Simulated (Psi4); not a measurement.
## Run report: CF$_{3}$ (charge +1), geometry relaxation

- system: CF$_{3}$, charge +1, SMILES F[C+](F)F
- method: SVWN-RPA/6-31G*, RKS (Psi4 1.11)

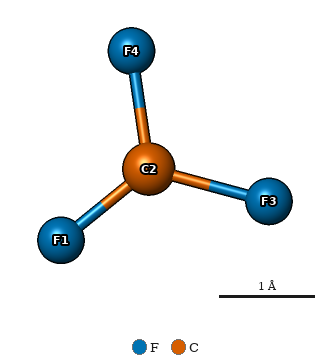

*The input geometry (ball-and-stick view, seen on its broad side; atoms are numbered from 1 in the order of the input).*

Bond lengths as drawn: C–F 1.19 to 1.32 Å.

## The input (run.py)
```python
import numpy as np
from ase.calculators.psi4 import Psi4
from ase.io import read
from ase.optimize import BFGS

atoms = read('cf3.sdf')
calc = Psi4(atoms=atoms, method='svwn', basis='6-31G*', memory='1600MB', num_threads=1, charge=1, multiplicity=1, label='psi4-calc')
atoms.calc = calc

opt = BFGS(atoms)
done = opt.run(fmax=0.05, steps=40)
print('converged:', done)
for s, p in zip(atoms.symbols, atoms.positions):
    print(f'{s:2s} {p[0]:12.6f} {p[1]:12.6f} {p[2]:12.6f}')
```

## File cf3.sdf
```

     RDKit          3D

  4  3  0  0  0  0  0  0  0  0999 V2000
    0.6912   -0.1050    0.9593 F   0  0  0  0  0  0  0  0  0  0  0  0
    0.0395   -0.0088   -0.0331 C   0  0  0  0  0  0  0  0  0  0  0  0
   -0.7080   -0.9593   -0.5611 F   0  0  0  0  0  0  0  0  0  0  0  0
   -0.0224    1.0989   -0.6478 F   0  0  0  0  0  0  0  0  0  0  0  0
  2  1  1  0
  3  2  1  0
  4  2  1  0
M  CHG  1   2   1
M  END
$$$$
```

Launch command:
```bash
python run.py
```

## Output
```
gradient() will perform analytic gradient computation.

   => Loading Basis Set <=

    Name: 6-31G*
    Role: ORBITAL
    Keyword: BASIS

         ---------------------------------------------------------
                                   SCF
                              RKS Reference
                        1 Threads,   1525 MiB Core
         ---------------------------------------------------------

  ==> Geometry <==

    Molecular point group: c1
    Full point group: C1

    Geometry (in Angstrom), charge = 1, multiplicity = 1:

       Center              X                  Y                   Z               Mass
    ------------   -----------------  -----------------  -----------------  -----------------
         F            0.681012298040    -0.146416860597     1.025697546432    18.998403162730
         C           -0.000689256219     0.000351591318     0.000332580813    12.000000000000
         F           -0.662566141213    -0.948780630078    -0.444845439087    18.998403162730
         F           -0.018010800520     1.094975414337    -0.581062176040    18.998403162730

  Running in c1 symmetry.

  Rotational constants: A =      0.38488  B =      0.38482  C =      0.19242 [cm^-1]
  Rotational constants: A =  11538.27129  B =  11536.62898  C =   5768.72633 [MHz]
  Nuclear repulsion =  129.028062283298794

  Charge       = 1
  Multiplicity = 1
  Electrons    = 32
  Nalpha       = 16
  Nbeta        = 16

  ==> Algorithm <==

  SCF Algorithm Type is DF.
  DIIS enabled.
  MOM disabled.
  Fractional occupation disabled.
  Guess Type is SAD.
  Energy threshold   = 1.00e-08
  Density threshold  = 1.00e-08
  Integral threshold = 1.00e-12

  ==> Primary Basis <==

  Basis Set: 6-31G*
    Blend: 6-31G*
    Number of shells: 24
    Number of basis functions: 60
    Number of Cartesian functions: 60
    Spherical Harmonics?: false
    Max angular momentum: 2

  ==> DFT Potential <==

   => LibXC <=

    Version 7.1.2

   => Composite Functional: SVWN <=

    Slater exchange
    Vosko, Wilk & Nusair (VWN5_RPA)

    Deriv               =              1
    GGA                 =          FALSE
    Meta                =          FALSE

    Exchange Hybrid     =          FALSE
    MP2 Hybrid          =          FALSE

   => Exchange Functionals <=

    1.0000         XC_LDA_X

   => Correlation Functionals <=

    1.0000   XC_LDA_C_VWN_RPA

   => LibXC Density Thresholds  <==

    XC_LDA_C_VWN_RPA:  1.00E-15
    XC_LDA_X:  1.00E-15

   => Molecular Quadrature <=

    Radial Scheme          =       TREUTLER
    Pruning Scheme         =           NONE
    Nuclear Scheme         =       TREUTLER

    Blocking Scheme        =         OCTREE
    BS radius alpha        =              1
    Pruning alpha          =              1
    Radial Points          =             75
    Spherical Points       =            302
    Total Points           =          86273
    Total Blocks           =            705
    Max Points             =            255
    Max Functions          =             59
    Weights Tolerance      =       1.00E-15

   => Loading Basis Set <=

    Name: (6-31G* AUX)
    Role: JKFIT
    Keyword: DF_BASIS_SCF

  ==> Integral Setup <==

  DFHelper Memory: AOs need 0.010 GiB; user supplied 1.083 GiB.
  SCF_SUBTYPE=INCORE selected. In-core MEM_DF algorithm will be used.
  Using in-core AOs.

  ==> MemDFJK: Density-Fitted J/K Matrices <==

    J tasked:                   Yes
    K tasked:                    No
    wK tasked:                   No
    Memory [MiB]:              1109
    Algorithm:                 Core
    Schwarz Cutoff:           1E-12
    Mask sparsity (%):       0.1667
    Fitting Condition:        1E-10

   => Auxiliary Basis Set <=

  Basis Set: (6-31G* AUX)
    Blend: CC-PVDZ-JKFIT
    Number of shells: 96
    Number of basis functions: 324
    Number of Cartesian functions: 324
    Spherical Harmonics?: false
    Max angular momentum: 3

  Cached 100.0% of DFT collocation blocks in 0.034 [GiB].

  Minimum eigenvalue in the overlap matrix is 4.1051530225E-03.
  Reciprocal condition number of the overlap matrix is 6.8755880550E-04.
    Using symmetric orthogonalization.

  ==> Pre-Iterations <==

  SCF Guess: Superposition of Atomic Densities via on-the-fly atomic UHF (no occupation information).

   -------------------------
    Irrep   Nso     Nmo
   -------------------------
     A         60      60
   -------------------------
    Total      60      60
   -------------------------

  ==> Iterations <==

                           Total Energy        Delta E     RMS |[F,P]|

   @DF-RKS iter SAD:  -336.19482279464722   -3.36195e+02   0.00000e+00
   @DF-RKS iter   1:  -335.62272245314483    5.72100e-01   4.97579e-03 DIIS/ADIIS
   @DF-RKS iter   2:  -335.52952387005979    9.31986e-02   1.03663e-02 DIIS/ADIIS
   @DF-RKS iter   3:  -335.65373785191571   -1.24214e-01   3.61414e-04 DIIS/ADIIS
   @DF-RKS iter   4:  -335.65390185169491   -1.64000e-04   8.83599e-05 DIIS
   @DF-RKS iter   5:  -335.65391116557106   -9.31388e-06   1.66360e-05 DIIS
   @DF-RKS iter   6:  -335.65391131347820   -1.47907e-07   1.39427e-05 DIIS
   @DF-RKS iter   7:  -335.65391154252404   -2.29046e-07   5.36759e-07 DIIS
   @DF-RKS iter   8:  -335.65391154286323   -3.39185e-10   1.68777e-08 DIIS
   @DF-RKS iter   9:  -335.65391154286368   -4.54747e-13   1.19417e-08 DIIS
   @DF-RKS iter  10:  -335.65391154286351    1.70530e-13   9.51695e-10 DIIS
  Energy and wave function converged.

  ==> Post-Iterations <==

   Electrons on quadrature grid:
      Ntotal   =   31.9999966428 ; deviation = -3.357e-06

    Orbital Energies [Eh]
    ---------------------

    Doubly Occupied:

       1A    -24.557077     2A    -24.556977     3A    -24.556889
       4A    -10.464518     5A     -1.639284     6A     -1.552512
       7A     -1.552291     8A     -0.995261     9A     -0.937417
      10A     -0.937368    11A     -0.906933    12A     -0.787919
      13A     -0.787860    14A     -0.777844    15A     -0.777708
      16A     -0.732691

    Virtual:

      17A     -0.455360    18A     -0.293708    19A     -0.100957
      20A     -0.100687    21A      0.107842    22A      0.111898
      23A      0.111999    24A      0.127550    25A      0.661877
      26A      0.661976    27A      0.685148    28A      0.717758
      29A      0.717772    30A      0.892954    31A      0.893018
      32A      0.902464    33A      0.949748    34A      0.949763
      35A      0.975062    36A      1.005353    37A      1.222238
      38A      1.222321    39A      1.364679    40A      1.364738
      41A      1.395316    42A      1.486929    43A      1.487017
      44A      1.505349    45A      1.543686    46A      1.543822
      47A      1.588321    48A      1.715840    49A      1.752878
      50A      2.224578    51A      2.224928    52A      2.456748
      53A      2.457201    54A      2.709378    55A      2.709610
      56A      2.718538    57A      3.647173    58A      4.114909
      59A      4.360376    60A      4.361444

    Final Occupation by Irrep:
              A
    DOCC [    16 ]
    NA   [    16 ]
    NB   [    16 ]

  @DF-RKS Final Energy:  -335.65391154286351

   => Energetics <=

    Nuclear Repulsion Energy =            129.0280622832987945
    One-Electron Energy =                -712.4529312323893464
    Two-Electron Energy =                 282.5238337633123820
    DFT Exchange-Correlation Energy =     -34.7528763570853627
    Empirical Dispersion Energy =           0.0000000000000000
    VV10 Nonlocal Energy =                  0.0000000000000000
    Total Energy =                       -335.6539115428635114

Computation Completed

Properties will be evaluated at   0.000000,   0.000000,   0.000000 [a0]

Properties computed using the SCF density matrix

 Multipole Moments:

 ------------------------------------------------------------------------------------
     Multipole            Electronic (a.u.)      Nuclear  (a.u.)        Total (a.u.)
 ------------------------------------------------------------------------------------

 L = 1.  Multiply by 2.5417464519 to convert [e a0] to [Debye]
 Dipole X            :         -0.0008513           -0.0004107           -0.0012620
 Dipole Y            :          0.0007034            0.0002095            0.0009129
 Dipole Z            :         -0.0000788            0.0001982            0.0001194
 Magnitude           :                                                    0.0015621

 ------------------------------------------------------------------------------------

	total time  =          1 seconds =       0.02 minutes

         ------------------------------------------------------------
                                   SCF GRAD
         ------------------------------------------------------------

  ==> Geometry <==

    Molecular point group: c1
    Full point group: C1

    Geometry (in Angstrom), charge = 1, multiplicity = 1:

       Center              X                  Y                   Z               Mass
    ------------   -----------------  -----------------  -----------------  -----------------
         F            0.681012298040    -0.146416860597     1.025697546432    18.998403162730
         C           -0.000689256219     0.000351591318     0.000332580813    12.000000000000
         F           -0.662566141213    -0.948780630078    -0.444845439087    18.998403162730
         F           -0.018010800520     1.094975414337    -0.581062176040    18.998403162730

  Nuclear repulsion =  129.028062283298794

  ==> Basis Set <==

  Basis Set: 6-31G*
    Blend: 6-31G*
    Number of shells: 24
    Number of basis functions: 60
    Number of Cartesian functions: 60
    Spherical Harmonics?: false
    Max angular momentum: 2

  ==> DFJKGrad: Density-Fitted SCF Gradients <==

    Gradient:                    1
    J tasked:                  Yes
    K tasked:                   No
    wK tasked:                  No
    Integrals threads:           1
    Memory [MiB]:             1144
    Schwarz Cutoff:          1E-12
    Fitting Condition:       1E-10

   => Auxiliary Basis Set <=

  Basis Set: (6-31G* AUX)
    Blend: CC-PVDZ-JKFIT
    Number of shells: 96
    Number of basis functions: 324
    Number of Cartesian functions: 324
    Spherical Harmonics?: false
    Max angular momentum: 3

  ==> DFT Potential <==

   => LibXC <=

    Version 7.1.2

   => Composite Functional: SVWN <=

    Slater exchange
    Vosko, Wilk & Nusair (VWN5_RPA)

    Deriv               =              1
    GGA                 =          FALSE
    Meta                =          FALSE

    Exchange Hybrid     =          FALSE
    MP2 Hybrid          =          FALSE

   => Exchange Functionals <=

    1.0000         XC_LDA_X

   => Correlation Functionals <=

    1.0000   XC_LDA_C_VWN_RPA

   => LibXC Density Thresholds  <==

    XC_LDA_C_VWN_RPA:  1.00E-15
    XC_LDA_X:  1.00E-15

   => Molecular Quadrature <=

    Radial Scheme          =       TREUTLER
    Pruning Scheme         =           NONE
    Nuclear Scheme         =       TREUTLER

    Blocking Scheme        =         OCTREE
    BS radius alpha        =              1
    Pruning alpha          =              1
    Radial Points          =             75
    Spherical Points       =            302
    Total Points           =          86273
    Total Blocks           =            705
    Max Points             =            255
    Max Functions          =             59
    Weights Tolerance      =       1.00E-15

  -Total Gradient:
     Atom            X                  Y                   Z
    ------   -----------------  -----------------  -----------------
       1        0.000146500999    -0.000063890608    -0.000008677949
       2       -0.000451292334     0.000410665928    -0.000099987021
       3        0.000074626213    -0.000048583565    -0.000123874976
       4        0.000095383467    -0.000476966570     0.000132949901

	total time  =          0 seconds =       0.00 minutes
```

## Standard output
```
Step     Time          Energy          fmax
BFGS:    0 18:33:12    -9133.293221        6.767685
BFGS:    1 18:33:13    -9133.328469        6.073698
BFGS:    2 18:33:14    -9133.581491        1.200070
BFGS:    3 18:33:16    -9133.597751        0.917827
BFGS:    4 18:33:17    -9133.604633        0.370589
BFGS:    5 18:33:18    -9133.607863        0.170565
BFGS:    6 18:33:19    -9133.608158        0.031795
converged: True
F      0.681129    -0.140066     0.954980
C     -0.000573     0.006702    -0.070385
F     -0.662450    -0.942430    -0.515563
F     -0.017894     1.101326    -0.651780
```

## Trajectory as extended XYZ (Å, eV, eV/Å), 7 frames, from step=0 to step=6
```
4
Properties=species:S:1:pos:R:3:forces:R:3 step=0 energy=-9133.29330
F     0.6912   -0.1050    0.9593    1.5030  -0.8985   2.4056
C     0.0395   -0.0088   -0.0331   -4.3024  -0.1453  -5.2220
F    -0.7080   -0.9593   -0.5611    2.5167   2.2801   2.0552
F    -0.0224    1.0989   -0.6478    0.2881  -1.2272   0.7594
4
Properties=species:S:1:pos:R:3:forces:R:3 step=1 energy=-9133.32854
F     0.7064   -0.1181    0.9861   -2.2576  -0.1989  -3.2409
C    -0.0282   -0.0111   -0.1153    3.4933   0.7327   4.9143
F    -0.6783   -0.9270   -0.5393   -1.1435  -2.0325  -0.6677
F    -0.0245    1.0811   -0.6445   -0.0971   1.5020  -1.0144
4
Properties=species:S:1:pos:R:3:forces:R:3 step=2 energy=-9133.58157
F     0.6923   -0.1194    0.9659   -0.6955  -0.3404  -0.9168
C    -0.0006   -0.0050   -0.0760    0.1183  -0.0463   0.5290
F    -0.6836   -0.9411   -0.5400    0.5547   0.2581   0.5310
F    -0.0226    1.0927   -0.6483    0.0226   0.1209  -0.1384
4
Properties=species:S:1:pos:R:3:forces:R:3 step=3 energy=-9133.59783
F     0.6815   -0.1253    0.9524    0.1340  -0.3680   0.3201
C     0.0002   -0.0058   -0.0682   -0.2620   0.6871  -0.5493
F    -0.6738   -0.9364   -0.5301    0.0990  -0.2408   0.2062
F    -0.0221    1.0943   -0.6497    0.0231  -0.0869   0.0192
4
Properties=species:S:1:pos:R:3:forces:R:3 step=4 energy=-9133.60471
F     0.6797   -0.1302    0.9515    0.0597  -0.2035   0.1643
C    -0.0016    0.0037   -0.0717   -0.1931  -0.0934  -0.1559
F    -0.6710   -0.9382   -0.5261    0.1219  -0.0353   0.1660
F    -0.0219    1.0952   -0.6507    0.0042   0.3237  -0.1803
4
Properties=species:S:1:pos:R:3:forces:R:3 step=5 energy=-9133.60794
F     0.6784   -0.1370    0.9523   -0.0882  -0.0202  -0.1024
C    -0.0052    0.0072   -0.0747    0.1152   0.0073   0.1256
F    -0.6674   -0.9403   -0.5208   -0.0082  -0.0395   0.0194
F    -0.0219    1.1018   -0.6549   -0.0101   0.0574  -0.0327
4
Properties=species:S:1:pos:R:3:forces:R:3 step=6 energy=-9133.60823
F     0.6771   -0.1384    0.9512   -0.0075   0.0033   0.0004
C    -0.0046    0.0083   -0.0742    0.0232  -0.0211   0.0051
F    -0.6665   -0.9408   -0.5193   -0.0038   0.0025   0.0064
F    -0.0219    1.1030   -0.6555   -0.0049   0.0245  -0.0068
```

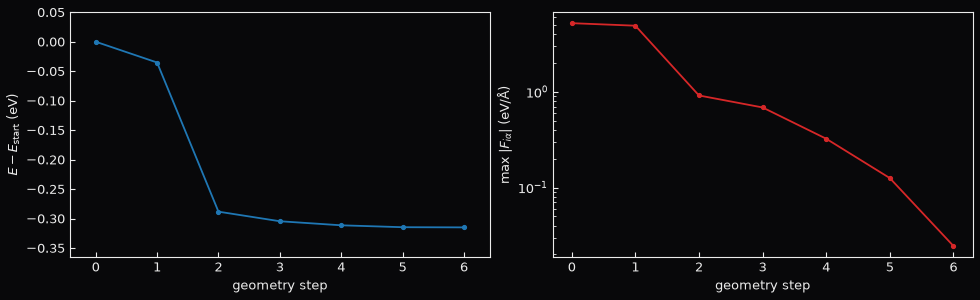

*Progress of the relaxation, step by step (steps are counted from 0).*

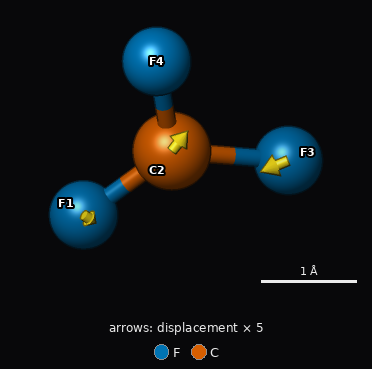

*The starting structure with the displacements as yellow arrows, magnified 5 times (ball-and-stick view, seen at a tilt). The two geometries are laid on each other by the best rigid fit.*

F3 moves most after the best rigid fit: 0.066 Å. Largest moves by element: F 0.066 Å, C 0.057 Å. Among the contacts that change: C2–F3 1.319 → 1.240 Å, F1–C2 1.191 → 1.240 Å, C2–F4 1.268 → 1.240 Å. Among the angles that change: F3–C2–F4 114.1° → 120.0°, F1–C2–F3 125.8° → 120.0°. Over 6 geometry steps the energy falls by 0.315 eV. Largest force component: 5.2 eV/Å at the start, 0.025 eV/Å at the end. (Atoms are counted from 1 in the order of the input.)

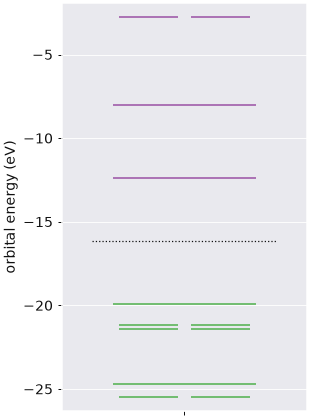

*Orbital energies near the frontier; the dotted line parts filled from empty levels, and levels within 0.02 eV of each other stand side by side.*

Highest filled −19.94 eV, lowest empty −12.39 eV, 7.55 eV apart.

## Summary

| quantity | value |
| --- | --- |
| outcome | converged |
| total energy | −335.653912 hartree |
| basis functions | 60 |
| HOMO | −19.94 eV |
| LUMO | −12.39 eV |
| hardware | 1 thread of Intel Xeon (Granite Rapids), 64 GiB of memory available, shared host |
| wall time | 9.3 s |
| peak memory | 0.32 GiB |
